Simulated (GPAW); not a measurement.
# Screening of a field by 1T-MgBr2 monolayer

How does 1T-MgBr2 monolayer screen a perpendicular field?

Calculated with GPAW 26.7.0; GPAW, PAW setups; layer in a repeated cell with vacuum, relaxation of atoms and in-plane cell, in the first sound run; inputs show where later runs differ.

### Step 1. Starting point

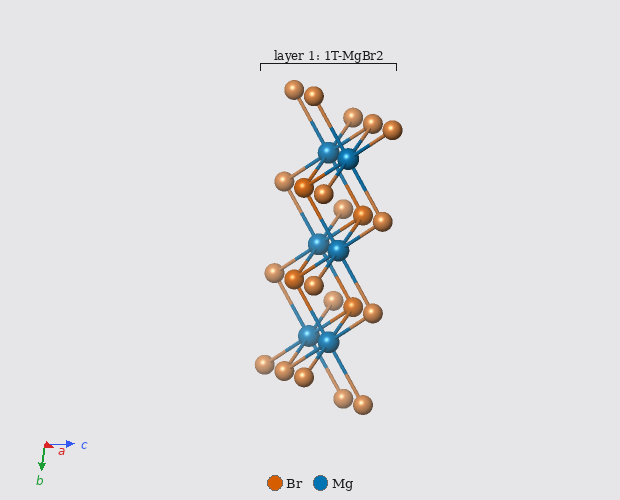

Start, viewed from the side, with the c axis across the page; bromine orange, magnesium blue. 1×2×1 cells are drawn. Some periodic images of atoms are drawn too.

The cell holds 3 atoms: 2 Br and 1 Mg. Its edges and angles: a = 3.880 Å, b = 3.880 Å, c = 16.476 Å, α = 90.0°, β = 90.0°, γ = 120.0°. Vacuum lies along c.

### Step 2. Relaxing the atoms

Forces are removed first; all later runs use this geometry.

run.py reads:

```python
import json
import numpy as np
from ase import Atoms
from ase.filters import FrechetCellFilter
from ase.optimize import BFGS
from gpaw import GPAW, PW

slab = Atoms(
    ['Br', 'Mg', 'Br'],
    positions=[
        [1.94000, 1.12006, 7.00000],
        [0.00000, 0.00000, 8.23811],
        [-0.00000, 2.24012, 9.47621]],
    cell=[[3.88, 0.0, 0.0], [-1.94, 3.36018, 0.0], [0.0, 0.0, 16.4762]],
    pbc=[True, True, True])

slab.calc = GPAW(mode=PW(600), xc='PBE', kpts={'size': (9, 9, 1), 'gamma': True},
                 occupations={'name': 'fermi-dirac', 'width': 0.05}, nbands='200%',
                 convergence={'density': 1e-05}, maxiter=200,
                 symmetry={'tolerance': 1e-3}, txt='slab.txt')
result = {}
# The in-plane cell is free; stress needs a cell that repeats along all three vectors
path = []
opt = BFGS(FrechetCellFilter(slab, mask=[1, 1, 0, 0, 0, 1]), maxstep=0.2)
opt.attach(lambda: path.append((slab.get_potential_energy(), slab.positions.tolist(), slab.get_forces().tolist())))
result['relaxed'] = bool(opt.run(fmax=0.02, steps=45))
result['path'] = path
result['cell'] = slab.cell.tolist()
print('in-plane lattice', slab.cell.cellpar().round(4)[[0, 1, 5]])
energy = slab.get_potential_energy()
fermi = slab.calc.get_fermi_level()
v = slab.calc.get_electrostatic_potential().mean((0, 1)) - fermi
n = slab.calc.get_pseudo_density().mean((0, 1))
L = slab.cell[2, 2]
z = np.arange(len(v)) * L / len(v)
low, high = slab.positions[:, 2].min(), slab.positions[:, 2].max()
below, above = np.interp([low - 4.8, high + 4.8], z, v)
slopes = [np.interp(x, z, np.gradient(v, z)) for x in (low - 4.8, high + 4.8)]
eps = np.array([[slab.calc.get_eigenvalues(k, s) for k in range(len(slab.calc.get_ibz_k_points()))]
                for s in range(slab.calc.get_number_of_spins())]) - fermi
top, bottom = eps[eps < 0].max(), eps[eps > 0].min()
dipole = slab.get_dipole_moment()[2]
print(f'energy {energy:.4f} eV, Fermi level {fermi:.4f} eV, dipole {dipole:.5f} e A')
print(f'potential 4.8 A off the faces, from the Fermi level: lower {below:.4f} eV, upper {above:.4f} eV')
print(f'slope of the potential there: lower {slopes[0]:.5f}, upper {slopes[1]:.5f} eV/A')
print(f'nearest levels on the mesh: {top:.4f} and {bottom:.4f} eV')
print('magnetic moment', round(slab.get_magnetic_moment(), 3))
result.update(energy=energy, fermi=fermi, dipole=dipole, below=below, above=above, slopes=slopes, edges=[top, bottom],
              z=z.tolist(), v=v.tolist(), n=n.tolist(), positions=slab.positions.tolist(),
              forces=slab.get_forces(apply_constraint=False).tolist(), moments=slab.get_magnetic_moments().tolist())
json.dump(result, open('result.json', 'w'))
```

Command:

```sh
OMP_NUM_THREADS=1 OPENBLAS_NUM_THREADS=1 python run.py
```

The log of the run:

```text
Step          Energy          fmax
BFGS:    0       -8.915502        1.882427
BFGS:    1       -9.039526        1.576785
BFGS:    2       -9.332455        0.433813
BFGS:    3       -9.349674        0.240445
BFGS:    4       -9.354517        0.291036
BFGS:    5       -9.361466        0.316121
BFGS:    6       -9.373364        0.286393
BFGS:    7       -9.384392        0.171691
BFGS:    8       -9.389785        0.071715
BFGS:    9       -9.390678        0.009255
in-plane lattice [  3.8781   3.8781 120.    ]
energy -9.3907 eV, Fermi level -2.2367 eV, dipole 0.00008 e A
potential 4.8 A off the faces, from the Fermi level: lower 5.3712 eV, upper 5.3709 eV
slope of the potential there: lower 0.00007, upper 0.00011 eV/A
nearest levels on the mesh: -2.0453 and 2.7313 eV
magnetic moment 0.0
```

Run time: 3.9 min. Hardware: 1 thread of INTEL XEON PLATINUM 8581C at 2.10GHz (Emerald Rapids), shared host; peak memory 0.34 GiB.

Numbers from this step:

| Quantity | Value |
| --- | --- |
| dipole along the normal | 8.35e-5 e·Å |
| levels nearest the Fermi level on the mesh | -2.045, 2.731 eV from the Fermi level |

Table of electrostatic potential energy of an electron (without an applied field's), less the Fermi level, planar mean by z:

```
z (Å)  electrostatic potential energy of an electron (without an applied field's), less the Fermi level, planar mean (eV)
    0                                                                                                                5.37
    1                                                                                                                5.37
    2                                                                                                                5.37
    3                                                                                                                5.37
    4                                                                                                                5.36
    5                                                                                                                5.20
    6                                                                                                                1.15
    7                                                                                                               -8.98
    8                                                                                                               -4.77
    9                                                                                                               -2.61
   10                                                                                                               -8.28
   11                                                                                                                4.56
   12                                                                                                                5.34
   13                                                                                                                5.37
   14                                                                                                                5.37
   15                                                                                                                5.37
   16                                                                                                                5.37
```

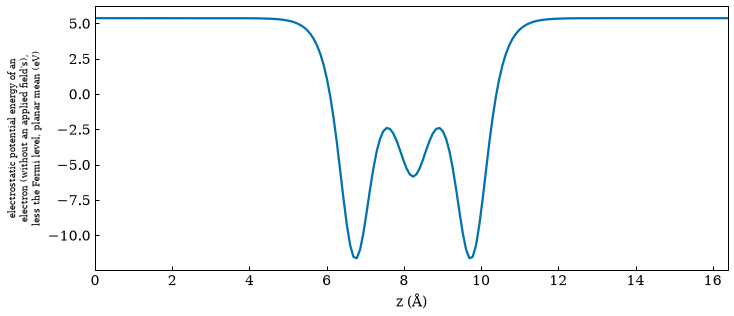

Electrostatic potential energy of an electron (without an applied field's), less the Fermi level, planar mean against z.

The pseudo valence density, planar mean oscillates, so the rows of the table below give means over windows of 2 Å about each position, cut where the curve ends. Its maxima inside the range that stand out by 2 % of the span (Å: e/Å³): 7.0: 0.339, 8.2: 1.09, 9.4: 0.339. Its minima: 7.6: 0.238, 8.9: 0.238.

The pseudo valence density, planar mean by z; means over each step:

```
z (Å)  pseudo valence density, planar mean (e/Å³)
    2                                      2.8e-6
    4                                     0.00161
    6                                       0.181
    8                                       0.482
   10                                       0.249
   12                                     0.00739
   14                                      1.3e-5
```

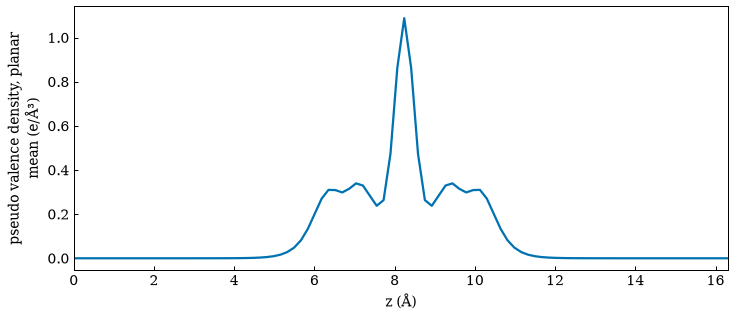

Pseudo valence density, planar mean, plotted against z.

The relaxation lowered the energy of the cell by 0.475 eV (energies extrapolated to zero smearing; the optimiser's log prints free energies). The largest force left on a free atom is 0.0093 eV/Å.

### Step 3. The slab's potential

With the geometry fixed, the planar mean of the potential gives the vacuum level on each side.

This step: GPAW, PAW setups; slab in vacuum (GPAW 26.7.0).

The cell differs from the one that the last finished run ended in (c 16.476 → 17.020 Å).

Edit run.py of step 2 so:

```diff
@@ -3,4 +3,2 @@
 from ase import Atoms
-from ase.filters import FrechetCellFilter
-from ase.optimize import BFGS
 from gpaw import GPAW, PW
@@ -10,21 +8,14 @@
     positions=[
-        [1.94000, 1.12006, 7.00000],
-        [0.00000, 0.00000, 8.23811],
-        [-0.00000, 2.24012, 9.47621]],
-    cell=[[3.88, 0.0, 0.0], [-1.94, 3.36018, 0.0], [0.0, 0.0, 16.4762]],
-    pbc=[True, True, True])
+        [1.93905, 1.11951, 7.00000],
+        [0.00000, 0.00000, 8.50980],
+        [0.00000, 2.23902, 10.01960]],
+    cell=[[3.8781, 0.0, 0.0], [-1.93905, 3.35854, 0.0], [0.0, 0.0, 17.0196]],
+    pbc=[True, True, False])
 
-slab.calc = GPAW(mode=PW(600), xc='PBE', kpts={'size': (9, 9, 1), 'gamma': True},
+slab.calc = GPAW(mode=PW(400), xc='PBE', kpts={'size': (9, 9, 1), 'gamma': True},
                  occupations={'name': 'fermi-dirac', 'width': 0.05}, nbands='200%',
                  convergence={'density': 1e-05}, maxiter=200,
+                 poissonsolver={'dipolelayer': 'xy'},
                  symmetry={'tolerance': 1e-3}, txt='slab.txt')
 result = {}
-# The in-plane cell is free; stress needs a cell that repeats along all three vectors
-path = []
-opt = BFGS(FrechetCellFilter(slab, mask=[1, 1, 0, 0, 0, 1]), maxstep=0.2)
-opt.attach(lambda: path.append((slab.get_potential_energy(), slab.positions.tolist(), slab.get_forces().tolist())))
-result['relaxed'] = bool(opt.run(fmax=0.02, steps=45))
-result['path'] = path
-result['cell'] = slab.cell.tolist()
-print('in-plane lattice', slab.cell.cellpar().round(4)[[0, 1, 5]])
 energy = slab.get_potential_energy()
```

The log of the run:

```text
energy -9.3315 eV, Fermi level -1.9116 eV, dipole -0.00003 e A
potential 4.8 A off the faces, from the Fermi level: lower 4.9460 eV, upper 4.9460 eV
slope of the potential there: lower -0.00001, upper 0.00001 eV/A
nearest levels on the mesh: -2.4704 and 2.3057 eV
magnetic moment 0.0
```

Wall time 16 s (1 thread); peak memory 0.19 GiB.

This step gave:

```yaml
dipole_along_the_normal: -2.54e-5 e·Å
levels_nearest_the_fermi_level_on_the_mesh: -2.470, 2.306 eV from the Fermi level
upper_work_function: 4.946 eV
lower_work_function: 4.946 eV
upper_ionisation_energy: 7.416 eV
```

Table of electrostatic potential energy of an electron (without an applied field's), less the Fermi level, planar mean by z:

```
z (Å)  electrostatic potential energy of an electron (without an applied field's), less the Fermi level, planar mean (eV)
    0                                                                                                                4.95
    1                                                                                                                4.95
    2                                                                                                                4.95
    3                                                                                                                4.95
    4                                                                                                                4.94
    5                                                                                                                4.87
    6                                                                                                                3.12
    7                                                                                                               -12.0
    8                                                                                                               -3.25
    9                                                                                                               -3.36
   10                                                                                                               -12.1
   11                                                                                                                3.00
   12                                                                                                                4.87
   13                                                                                                                4.94
   14                                                                                                                4.95
   15                                                                                                                4.95
   16                                                                                                                4.95
```

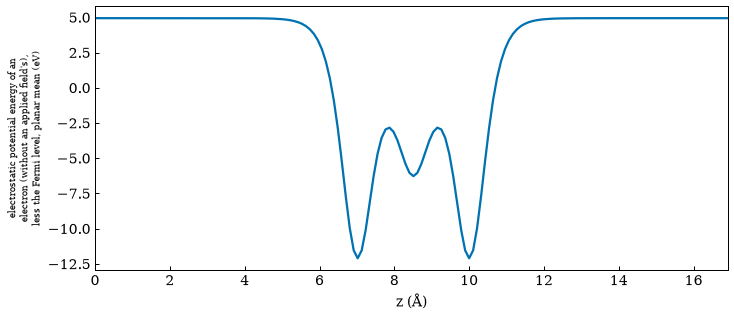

Electrostatic potential energy of an electron (without an applied field's), less the Fermi level, planar mean, plotted against z.

The pseudo valence density, planar mean oscillates, so the rows of the table below give means over windows of 1 Å about each position, cut where the curve ends. Its maxima inside the range that stand out by 2 % of the span (Å: e/Å³): 7.4: 0.335, 8.5: 1.09, 9.6: 0.335. Its minima: 7.9: 0.234, 9.1: 0.234.

The pseudo valence density, planar mean by z; means over each step:

```
z (Å)  pseudo valence density, planar mean (e/Å³)
    3                                      1.1e-5
    4                                      2.7e-4
    5                                     0.00658
    6                                       0.123
    7                                       0.311
    8                                       0.472
    9                                       0.484
   10                                       0.311
   11                                       0.128
   12                                     0.00690
   13                                      2.9e-4
   14                                      1.2e-5
```

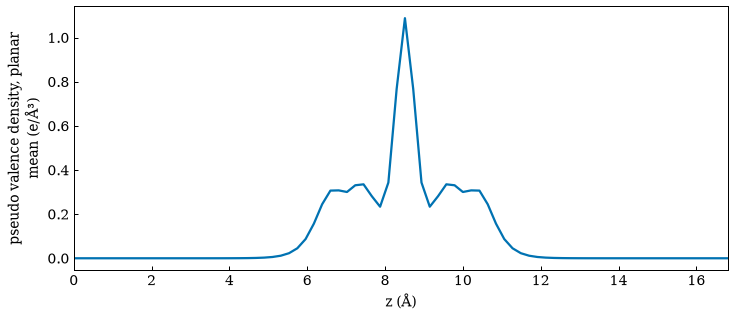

Pseudo valence density, planar mean, plotted against z.

The layer is gapped, so the Fermi level lies somewhere inside the gap, set by smearing and numerics, and these work functions are no property of the material; the band edges below the vacuum level are. The potential is flat to 1.4e-5 eV/Å where it is read, so the vacuum is wide enough.

### Step 4. In a field

A uniform field along the normal polarises the slab; the atoms stay fixed, so this is the electronic response alone.

Edit run.py of step 3 so:

```diff
@@ -4,2 +4,3 @@
 from gpaw import GPAW, PW
+from gpaw.external import ConstantElectricField
 
@@ -18,2 +19,3 @@
                  poissonsolver={'dipolelayer': 'xy'},
+                 external=ConstantElectricField(-0.2, [0, 0, 1]),
                  symmetry={'tolerance': 1e-3}, txt='slab.txt')
```

The log of the run:

```text
energy -9.3378 eV, Fermi level -2.1354 eV, dipole -0.06284 e A
potential 4.8 A off the faces, from the Fermi level: lower 4.7340 eV, upper 5.6071 eV
slope of the potential there: lower 0.00000, upper 0.00004 eV/A
nearest levels on the mesh: -2.2358 and 2.5168 eV
magnetic moment 0.0
```

Run time: 56 s. Hardware: 1 thread; peak memory 0.26 GiB.

This step gave:

- dipole along the normal: -0.06284 e·Å
- levels nearest the Fermi level on the mesh: -2.236, 2.517 eV from the Fermi level
- potential below the slab, the applied field's own ramp left out: 4.734 eV from the Fermi level
- potential above the slab, the applied field's own ramp left out: 5.607 eV from the Fermi level

Electrostatic potential energy of an electron (without an applied field's), less the Fermi level, planar mean against z:

```
z (Å)  electrostatic potential energy of an electron (without an applied field's), less the Fermi level, planar mean (eV)
    0                                                                                                                5.17
    1                                                                                                                4.73
    2                                                                                                                4.73
    3                                                                                                                4.73
    4                                                                                                                4.73
    5                                                                                                                4.67
    6                                                                                                                2.96
    7                                                                                                               -12.0
    8                                                                                                               -3.09
    9                                                                                                               -3.08
   10                                                                                                               -11.6
   11                                                                                                                3.60
   12                                                                                                                5.52
   13                                                                                                                5.60
   14                                                                                                                5.61
   15                                                                                                                5.61
   16                                                                                                                5.61
```

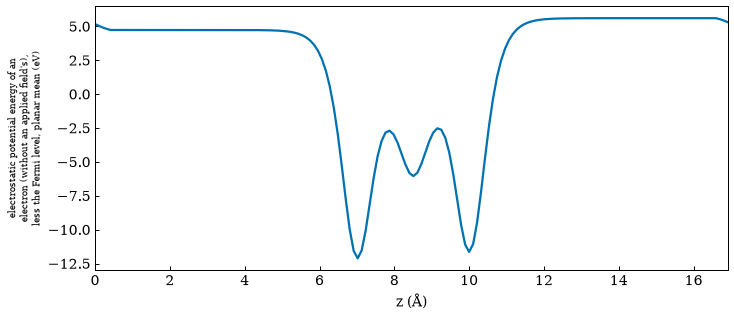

Electrostatic potential energy of an electron (without an applied field's), less the Fermi level, planar mean against z.

Force by atom:

```
atom  x (eV/Å)  y (eV/Å)  z (eV/Å)    size
 Br1    0.0000    0.0000    0.0562  0.0562
 Mg2    0.0000    0.0000   -0.0976  0.0976
 Br3    0.0000    0.0000    0.0415  0.0415
```

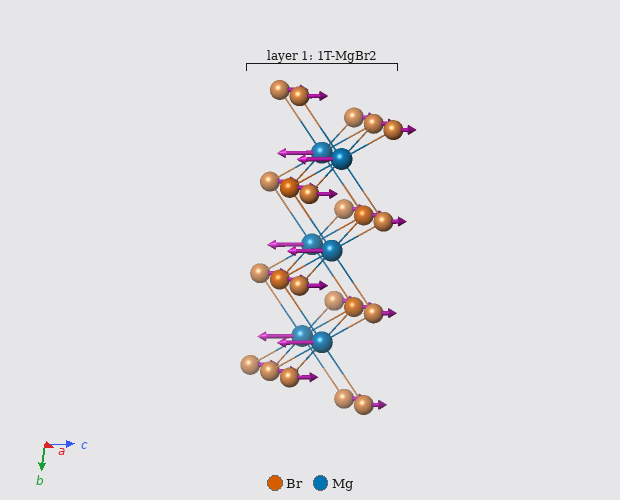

Force as arrows, the longest 0.0976 eV/Å. 1×2×1 cells are drawn. Some periodic images of atoms are drawn too.

The dipole is now -0.0628 e Å, against -2.5e-5 in the run without a field.

[end of part 1 of 2]

[Logs are printed without paths, hosts, clocks, repeated set-up lines and the standing remarks that a program may print on its own settings, such as how far it seeks lower states.]

[Hosts, paths, dates, database ids (printed as entryN), source tags and the programs' standing remarks are cut or masked in the printed files.]
